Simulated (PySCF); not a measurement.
NMR shielding calculation of C$_{7}$H$_{11}$Cl

- system: C$_{7}$H$_{11}$Cl
- method: GIAO PBE0/pcSseg-1 NMR shielding, non-relativistic, gas phase (PySCF 2.14.0)

The geometry comes from this level: GFN2-xTB, NEB image 8 of 0 to 8. It belongs to a series of runs on one base structure; here: NEB image 8 of 0 to 8. Figures and captions count atoms from 1; the log counts them from 0 in places.

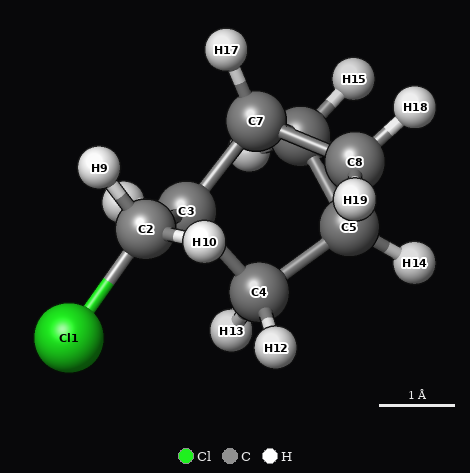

The structure as given in the input (ball-and-stick view, seen at a tilt; atoms are numbered from 1 in the order of the input).

### Summary

| quantity | value |
| --- | --- |
| outcome | converged |
| total energy | −733.000080 hartree |
| HOMO | −8.19 eV |
| LUMO | 0.96 eV |
| dipole moment | 2.30 D |
| isotropic shielding, Cl | 877.4 ppm |
| isotropic shielding, C | 131.7 to 150.6 ppm |
| isotropic shielding, H | 27.9 to 30.8 ppm |
| hardware | 1 CPU thread, shared host |
| wall time | 93 s |
| peak memory | 0.97 GiB |

### Input
```
{"job": {"kind": "nmr", "xc": "PBE0", "basis": "pcSseg-1", "pop": false}, "charge": 0, "multiplicity": 1}
Cl     3.289600    -0.404100    -0.879000
C      1.995500     0.625600    -0.203500
C      0.858600    -0.231600     0.321400
C      0.094900    -1.031300    -0.762900
C     -1.320700    -0.515300    -0.499600
C     -1.381100    -0.522900     1.035900
C     -0.320800     0.580000     0.880600
C     -1.082500     0.997200    -0.387400
H      2.446700     1.211900     0.597400
H      1.677100     1.288700    -1.006300
H      1.262300    -0.895200     1.090800
H      0.438100    -0.788600    -1.767700
H      0.179600    -2.107300    -0.621500
H     -2.120000    -0.929100    -1.107900
H     -2.325500    -0.157900     1.431500
H     -1.086400    -1.436100     1.549000
H     -0.099900     1.283800     1.678800
H     -1.986800     1.559500    -0.169600
H     -0.528500     1.481800    -1.187300
```

The first line tells a small driver script what to run in PySCF; the rest is the geometry in Å.

Launch command:
```bash
OMP_NUM_THREADS=1 python <driver script> task.json out
```

### The program's output
```
coarse grid: 16048 points
cycle   1  E = -732.9089379346  dE =  1.174e+00  |g| = 3.773e-01  |ddm| = 3.868e+00
cycle   2  E = -732.8976330815  dE =  1.130e-02  |g| = 4.579e-01  |ddm| = 8.227e-01
cycle   3  E = -732.9489555122  dE = -5.132e-02  |g| = 5.282e-02  |ddm| = 4.773e-01
cycle   4  E = -732.9495023224  dE = -5.468e-04  |g| = 1.879e-02  |ddm| = 8.353e-02
cycle   5  E = -732.9495712730  dE = -6.895e-05  |g| = 5.433e-03  |ddm| = 2.314e-02
cycle   6  E = -732.9495775620  dE = -6.289e-06  |g| = 1.529e-03  |ddm| = 5.523e-03
final grid: 149296 points
cycle   7  E = -733.0000570211  dE = -6.250e-05  |g| = 9.540e-03  |ddm| = 5.129e-02
cycle   8  E = -733.0000414646  dE =  1.556e-05  |g| = 1.243e-02  |ddm| = 2.093e-02
cycle   9  E = -733.0000795410  dE = -3.808e-05  |g| = 9.906e-04  |ddm| = 1.257e-02
cycle  10  E = -733.0000797171  dE = -1.761e-07  |g| = 2.746e-04  |ddm| = 1.474e-03
cycle  11  E = -733.0000797339  dE = -1.685e-08  |g| = 6.979e-05  |ddm| = 3.033e-04
cycle  12  E = -733.0000797350  dE = -1.074e-09  |g| = 1.758e-05  |ddm| = 7.659e-05
cycle  13  E = -733.0000797351  dE = -7.435e-11  |g| = 4.138e-06  |ddm| = 2.149e-05
```

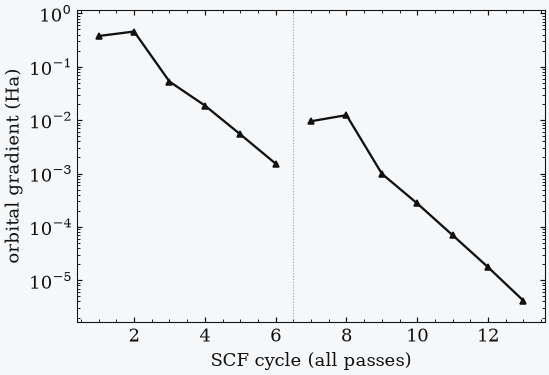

Convergence of the self-consistent field: orbital gradient against the SCF cycle. The dotted line marks the change from a coarse to the final integration grid. The first 6 cycles use a coarse grid, the final grid takes over at cycle 7, and the field converges after 13 cycles in all.

```
converged SCF energy = -733.0000797351

GIAO shielding tensors (ppm)
atom      isotropic    diamagn.    paramagn.     s11        s22        s33       span
  0 Cl     877.354    1144.821    -267.467    715.173    823.095   1093.795    378.622
  1 C      131.673     243.285    -111.612    102.428    136.093    156.498     54.070
  2 C      140.634     246.647    -106.013    119.494    137.509    164.899     45.406
  3 C      150.435     245.538     -95.103    140.072    148.894    162.340     22.268
  4 C      145.779     248.663    -102.884    127.889    141.609    167.839     39.950
  5 C      144.247     251.792    -107.545    133.952    140.303    158.486     24.534
  6 C      142.437     244.449    -102.012    128.411    136.050    162.850     34.439
  7 C      150.600     249.402     -98.801    136.036    151.129    164.637     28.601
  8 H       27.871      28.104      -0.233     20.946     29.100     33.567     12.621
  9 H       28.453      28.532      -0.079     22.215     29.943     33.201     10.986
 10 H       29.470      31.120      -1.650     24.941     29.149     34.319      9.378
 11 H       30.284      29.742       0.542     25.397     29.702     35.754     10.357
 12 H       29.732      29.812      -0.080     25.383     27.548     36.266     10.883
 13 H       29.317      31.399      -2.082     24.145     26.296     37.511     13.366
 14 H       29.993      31.746      -1.753     25.981     27.729     36.269     10.287
 15 H       30.702      31.227      -0.525     25.479     28.149     38.477     12.997
 16 H       29.610      31.644      -2.034     24.476     27.572     36.781     12.305
 17 H       30.178      31.487      -1.310     26.083     28.154     36.295     10.212
 18 H       30.808      31.106      -0.298     24.745     29.994     37.684     12.939
```

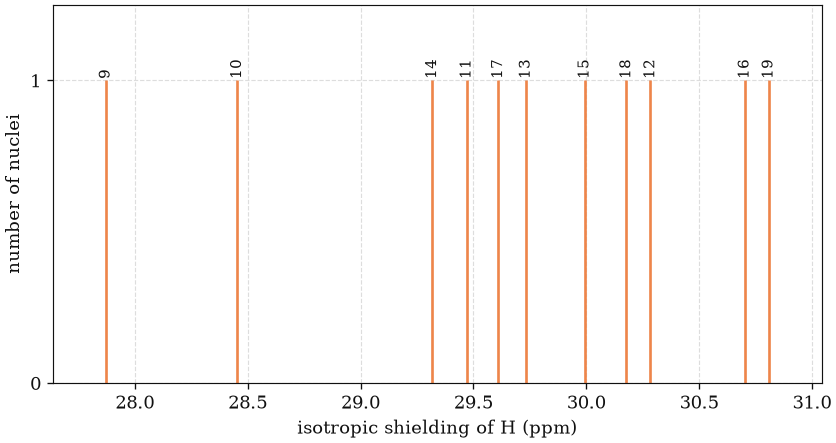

Isotropic shieldings of the hydrogen nuclei in this fixed geometry, labelled by atom number; shielding grows to the right, so chemical shift grows to the left. The least shielded is H9 (27.9 ppm), the most shielded H19 (30.8 ppm).

Hardware used: one thread of Intel Xeon at 2.5 GHz. The machine was shared with other jobs.
